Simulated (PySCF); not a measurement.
## Saddle-point search, with input and output: C₂H₉NSn

The run: saddle-point search of C₂H₉NSn (SnH2Me(NHMe)). Method and program: B3LYP-D3(BJ)/def2-SVP saddle search from the GFN2-xTB point and Hessian, gas phase (PySCF 2.14.0).

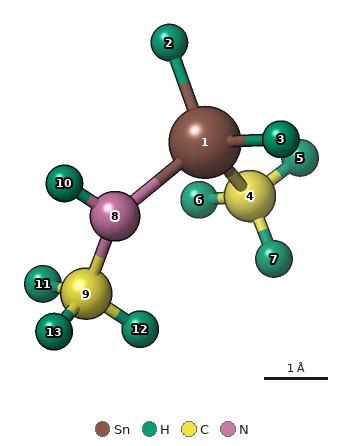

Fig. 1: The input geometry (ball-and-stick view, seen at a tilt; atoms are numbered from 1 in the order of the input). Sticks mark near contacts.

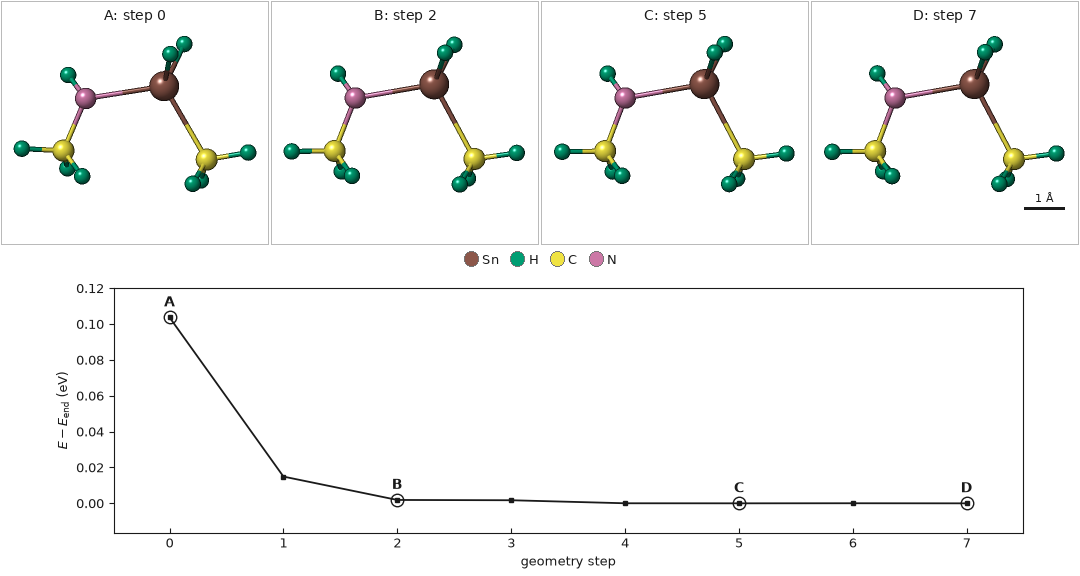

Fig. 2: Frames of the saddle-point search (ball-and-stick view, seen at a tilt) above the curves, on which the letters mark them (steps are counted from 0).

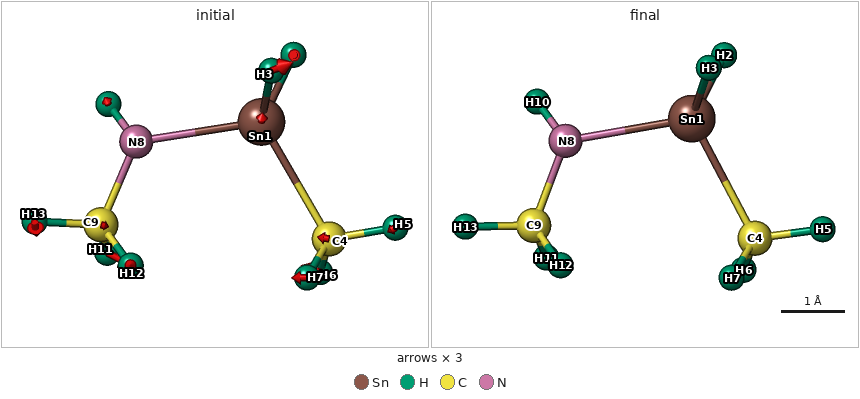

Fig. 3: Before (left) and after (right) the saddle-point search, at one scale (ball-and-stick view, seen at a tilt). The red arrows give the displacements, magnified 3 times. The largest move after the best rigid fit is that of H11, 0.17 Å. Largest moves by element: H 0.17 Å, C 0.07 Å, Sn 0.06 Å, N 0.02 Å. Among the contacts that change: Sn1–H3 1.674 → 1.725 Å, Sn1–H2 1.691 → 1.730 Å, Sn1–N8 2.035 → 2.062 Å, C9–H11 1.095 → 1.113 Å. Among the angles that change: H3–Sn1–N8 103.6° → 108.3°, C4–Sn1–N8 111.1° → 107.8°, H2–Sn1–H3 106.0° → 109.2°. After 7 geometry steps the energy has fallen by 0.104 eV. The largest force component goes from 0.7 to 0.013 eV/Å. (Atoms are counted from 1 in the order of the input.)

The input that produced these results follows, with the program's output.

**Input file**
```
{"job": {"xc": "B3LYP", "basis": "def2-SVP", "kind": "refine"}, "charge": 0, "multiplicity": 1}
Sn     1.131344     0.683481    -0.146596
H      2.418554     0.832352     0.939615
H      1.736454     1.126276    -1.643321
C     -0.606396     1.857110     0.392721
H     -0.345483     2.905583     0.467650
H     -1.005830     1.526327     1.345576
H     -1.372393     1.742374    -0.366689
N      0.646207    -1.278071    -0.388541
C     -0.703744    -1.769344    -0.189815
H      1.294230    -1.907931     0.065200
H     -0.988282    -1.877209     0.862173
H     -1.408619    -1.095214    -0.669949
H     -0.796042    -2.745736    -0.668023
```

The first line tells a small driver script what to run in PySCF; the rest is the geometry in Å.

Command:
```bash
OMP_NUM_THREADS=1 python <driver script> task.json out
```

**Output**
```
step      E/eV     max force
  0     -9541.10247   0.8147
  1     -9541.19126   0.2529
  2     -9541.20430   0.1615
  3     -9541.20446   0.0921
  4     -9541.20615   0.0290
  5     -9541.20618   0.0199
  6     -9541.20614   0.0409
  7     -9541.20619   0.0133
```

**Trajectory as extended XYZ (Å, eV, eV/Å), 8 frames, from step=0 to step=7**
```
13
Properties=species:S:1:pos:R:3:forces:R:3 step=0 energy=-9541.10247
Sn    1.1313    0.6835   -0.1466   -0.2460   0.1930   0.0860
H     2.4186    0.8324    0.9396    0.3250   0.0260   0.4780
H     1.7365    1.1263   -1.6433    0.2010   0.3690  -0.6980
C    -0.6064    1.8571    0.3927    0.2900  -0.3690  -0.0680
H    -0.3455    2.9056    0.4676    0.2040   0.5490   0.0190
H    -1.0058    1.5263    1.3456   -0.1660  -0.1820   0.4550
H    -1.3724    1.7424   -0.3667   -0.3570  -0.0680  -0.3800
N     0.6462   -1.2781   -0.3885   -0.1490  -0.3090   0.0490
C    -0.7037   -1.7693   -0.1898    0.5790   0.1710  -0.0880
H     1.2942   -1.9079    0.0652    0.3690  -0.1030   0.0770
H    -0.9883   -1.8772    0.8622   -0.3210  -0.0620   0.4260
H    -1.4086   -1.0952   -0.6699   -0.4650   0.2160  -0.1830
H    -0.7960   -2.7457   -0.6680   -0.2650  -0.4300  -0.1720
13
Properties=species:S:1:pos:R:3:forces:R:3 step=1 energy=-9541.19126
Sn    1.1542    0.6896   -0.1779   -0.0020   0.0190  -0.0110
H     2.4335    0.8401    0.9686    0.0140  -0.0120   0.0960
H     1.7570    1.2068   -1.6989    0.0070   0.0870  -0.1250
C    -0.6050    1.8279    0.3877    0.1620  -0.1650  -0.0430
H    -0.3485    2.8838    0.4997    0.0950   0.2340   0.0140
H    -1.0069    1.4576    1.3341   -0.0620  -0.1000   0.1960
H    -1.3715    1.7331   -0.3849   -0.1650  -0.0340  -0.1810
N     0.6524   -1.2986   -0.3865    0.0490   0.0830   0.0390
C    -0.7076   -1.7575   -0.1813    0.2210   0.0290  -0.0290
H     1.3079   -1.9148    0.0831    0.1660  -0.0550   0.0230
H    -1.0224   -1.8268    0.8757   -0.1440  -0.0040   0.1620
H    -1.4085   -1.0866   -0.6908   -0.2070   0.0840  -0.0830
H    -0.8345   -2.7547   -0.6285   -0.1350  -0.1660  -0.0580
13
Properties=species:S:1:pos:R:3:forces:R:3 step=2 energy=-9541.20430
Sn    1.1714    0.6915   -0.1915   -0.0230   0.0730   0.0200
H     2.4104    0.8212    1.0004    0.0620   0.0120   0.0360
H     1.7669    1.2606   -1.7033    0.0210   0.0000  -0.0490
C    -0.5955    1.7985    0.3842   -0.0680   0.0180   0.0190
H    -0.3584    2.8694    0.4590    0.0090   0.0100   0.0030
H    -0.9573    1.4422    1.3596    0.0050  -0.0040  -0.0030
H    -1.3923    1.6652   -0.3621    0.0180  -0.0120  -0.0050
N     0.6589   -1.2895   -0.3833   -0.0640  -0.1480   0.0090
C    -0.7087   -1.7389   -0.1816   -0.0510   0.0090   0.0330
H     1.3275   -1.9150    0.0612   -0.0020  -0.0010  -0.0110
H    -1.0599   -1.7594    0.8770    0.0390   0.0090  -0.0990
H    -1.4087   -1.0856   -0.7324    0.0260  -0.0450   0.0260
H    -0.8544   -2.7601   -0.5873    0.0270   0.0800   0.0220
13
Properties=species:S:1:pos:R:3:forces:R:3 step=3 energy=-9541.20446
Sn    1.1944    0.6960   -0.1838   -0.0740  -0.0530   0.0140
H     2.4507    0.8392    0.9973   -0.0170  -0.0030  -0.0090
H     1.7778    1.2547   -1.7069    0.0090   0.0080  -0.0120
C    -0.6038    1.7666    0.3928    0.0210   0.0160  -0.0270
H    -0.4046    2.8492    0.4317   -0.0300  -0.0670   0.0110
H    -0.9333    1.4176    1.3832    0.0010   0.0330  -0.0390
H    -1.4018    1.5733   -0.3422    0.0640   0.0250   0.0570
N     0.6655   -1.2913   -0.3827   -0.0500   0.0720   0.0070
C    -0.7157   -1.7033   -0.1872    0.0520  -0.0120  -0.0040
H     1.3161   -1.9290    0.0692    0.0110  -0.0130   0.0150
H    -1.0801   -1.6939    0.8645    0.0140   0.0070  -0.0340
H    -1.3943   -1.0506   -0.7630    0.0160  -0.0280   0.0140
H    -0.8709   -2.7284   -0.5729   -0.0170   0.0140   0.0080
13
Properties=species:S:1:pos:R:3:forces:R:3 step=4 energy=-9541.20615
Sn    1.1786    0.6941   -0.1877   -0.0150  -0.0010   0.0050
H     2.4346    0.8336    0.9920    0.0050   0.0010   0.0030
H     1.7645    1.2516   -1.7109    0.0040   0.0020  -0.0100
C    -0.6001    1.7894    0.3895    0.0270  -0.0080   0.0070
H    -0.3737    2.8622    0.4662    0.0050   0.0170   0.0010
H    -0.9608    1.4259    1.3619   -0.0050  -0.0080   0.0130
H    -1.3875    1.6444   -0.3628   -0.0200  -0.0030  -0.0200
N     0.6615   -1.2926   -0.3791   -0.0140   0.0020   0.0030
C    -0.7109   -1.7269   -0.1835    0.0030   0.0030   0.0060
H     1.3220   -1.9216    0.0716    0.0050  -0.0040   0.0010
H    -1.0679   -1.7369    0.8701    0.0010   0.0040  -0.0160
H    -1.4021   -1.0753   -0.7444    0.0060  -0.0090   0.0030
H    -0.8583   -2.7478   -0.5829   -0.0030   0.0040   0.0040
13
Properties=species:S:1:pos:R:3:forces:R:3 step=5 energy=-9541.20618
Sn    1.1783    0.6944   -0.1874    0.0020   0.0010   0.0080
H     2.4293    0.8326    0.9997   -0.0040  -0.0020  -0.0060
H     1.7733    1.2536   -1.7069    0.0010   0.0020  -0.0040
C    -0.6003    1.7896    0.3871   -0.0010   0.0010   0.0010
H    -0.3728    2.8622    0.4703    0.0000  -0.0040   0.0010
H    -0.9653    1.4209    1.3564   -0.0010   0.0010  -0.0010
H    -1.3858    1.6495   -0.3695    0.0000   0.0020   0.0000
N     0.6584   -1.2908   -0.3869    0.0100  -0.0120   0.0070
C    -0.7113   -1.7271   -0.1793    0.0020  -0.0070  -0.0090
H     1.3248   -1.9224    0.0523   -0.0080   0.0030  -0.0030
H    -1.0617   -1.7318    0.8761   -0.0020   0.0010   0.0000
H    -1.4069   -1.0800   -0.7395   -0.0050  -0.0020   0.0000
H    -0.8598   -2.7506   -0.5724    0.0050   0.0170   0.0090
13
Properties=species:S:1:pos:R:3:forces:R:3 step=6 energy=-9541.20614
Sn    1.1809    0.6943   -0.1844   -0.0010  -0.0010  -0.0110
H     2.4176    0.8242    1.0177    0.0040   0.0020   0.0050
H     1.7965    1.2656   -1.6925   -0.0050  -0.0070   0.0080
C    -0.6037    1.7856    0.3775    0.0070   0.0070  -0.0030
H    -0.3744    2.8570    0.4719   -0.0040  -0.0030   0.0010
H    -0.9805    1.4107    1.3397   -0.0020  -0.0040   0.0030
H    -1.3805    1.6532   -0.3893    0.0020   0.0010  -0.0010
N     0.6536   -1.2870   -0.4062   -0.0090  -0.0130   0.0040
C    -0.7119   -1.7230   -0.1666    0.0400   0.0030  -0.0080
H     1.3301   -1.9283    0.0032   -0.0190   0.0140  -0.0060
H    -1.0392   -1.7268    0.8952   -0.0030  -0.0010   0.0300
H    -1.4213   -1.0796   -0.7118   -0.0100   0.0250  -0.0160
H    -0.8672   -2.7459   -0.5544    0.0000  -0.0240  -0.0050
13
Properties=species:S:1:pos:R:3:forces:R:3 step=7 energy=-9541.20619
Sn    1.1786    0.6942   -0.1862   -0.0020  -0.0010   0.0000
H     2.4232    0.8277    1.0073    0.0030   0.0000   0.0010
H     1.7827    1.2588   -1.7003    0.0000   0.0010  -0.0030
C    -0.6018    1.7891    0.3833    0.0010  -0.0020   0.0000
H    -0.3718    2.8604    0.4753    0.0000  -0.0010   0.0010
H    -0.9744    1.4153    1.3479    0.0000  -0.0010  -0.0020
H    -1.3824    1.6562   -0.3795    0.0000   0.0010   0.0000
N     0.6561   -1.2896   -0.3974   -0.0050   0.0050  -0.0030
C    -0.7110   -1.7261   -0.1738   -0.0110   0.0010   0.0040
H     1.3268   -1.9249    0.0285    0.0070  -0.0050   0.0050
H    -1.0518   -1.7256    0.8853    0.0030   0.0000  -0.0130
H    -1.4137   -1.0836   -0.7312    0.0040  -0.0070   0.0060
H    -0.8606   -2.7520   -0.5592    0.0000   0.0110   0.0050
```

**Results in brief**

```json
{"quantity": "outcome", "value": "converged"}
{"quantity": "total energy", "value": "−350.632863 hartree"}
{"quantity": "hardware", "value": "1 CPU thread, shared host"}
{"quantity": "wall time", "value": "1.8 min"}
{"quantity": "peak memory", "value": "0.55 GiB"}
```

Hardware used: one thread of Arm Neoverse N1. The machine was shared with other jobs.
